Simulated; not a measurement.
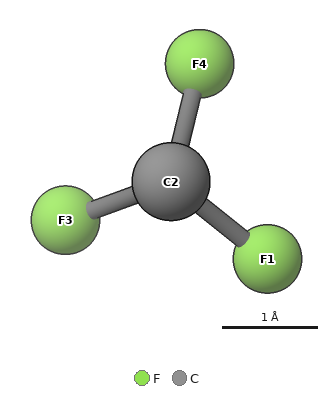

Figure 1. The input geometry (ball-and-stick view, seen on its broad side; atoms are numbered from 1 in the order of the input). Bond lengths as drawn: C–F 1.42 Å.

# CF3 (charge −1): single-point calculation

- system: CF3, charge −1
- method: LC-wPBE/def2-SVPD, RKS

### The program's output
```
Functional definition: LC-wPBE
  name "LC-wPBE"
  parameter omega = 0.4/bohr
  exchange = pbe_x_sr(omega) + exact_x_lr(omega)
  correlation = pbe_c
1053 factors; their error is unknown
436 factors; integrals over basis functions are off by at most 3.8e-5 eV
mean field evaluation 1: about -9174.4157 eV, gradient 2.8e1 eV
mean field evaluation 2: about -9175.5636 eV, gradient 1.5e1 eV
mean field evaluation 4: about -9175.9614 eV, gradient 1.4e0 eV
mean field evaluation 8: about -9175.9232 eV, gradient 1.6e-1 eV
mean field evaluation 16: about -9175.9233 eV, gradient 3.3e-5 eV
mean field -9175.92332441 eV, -337.2089625077 hartree, gradient 6.0e-6 eV, S^2 0.000000; 0 other end points of the search recorded, 0 dependent functions left out
reference -9175.92332441 eV, -337.2089625080 hartree; 17, 17 occupied and 119, 119 virtual orbitals, 1053 factors
Total energy: -9175.92332441 eV, -337.2089625080 hartree
```

This output came from the following input.

### Input
```yaml
crystal:
  periodic: [false, false, false]
  atoms:
    - symbol: F
      position_ang: [-1.222120, 0.038800, 0.331920]
    - symbol: C
      position_ang: [-0.066730, -0.100500, -0.481480]
    - symbol: F
      position_ang: [0.670180, -1.034400, 0.293720]
    - symbol: F
      position_ang: [0.618680, 1.096100, -0.144180]
basis:
  gaussian:
    orbitals: def2-SVPD
    ghost_atoms: [{symbol: O, position_ang: [2.797100, 0.291780, -3.569610]}, {symbol: Si, position_ang: [3.702440, -0.159350, -2.450190]}]
total_charge: -1
hamiltonian:
  xc: {name: LC-wPBE}
```

Run as:
```bash
dft run input.yaml --threads 1 --pin off --max-ram 2610MiB --events-out events.jsonl --progress --plain --runs-dir runs
```

### Key numbers

| quantity | value |
| --- | --- |
| outcome | converged |
| total energy | −337.208963 hartree |
| basis functions | 136 |
| SCF solution under orbital rotations | stable |
| hardware | 1 thread of Intel Xeon @ 2.70GHz, 189 GiB of memory available, shared host |
| wall time | 2.9 s |
| peak memory | 0.21 GiB |
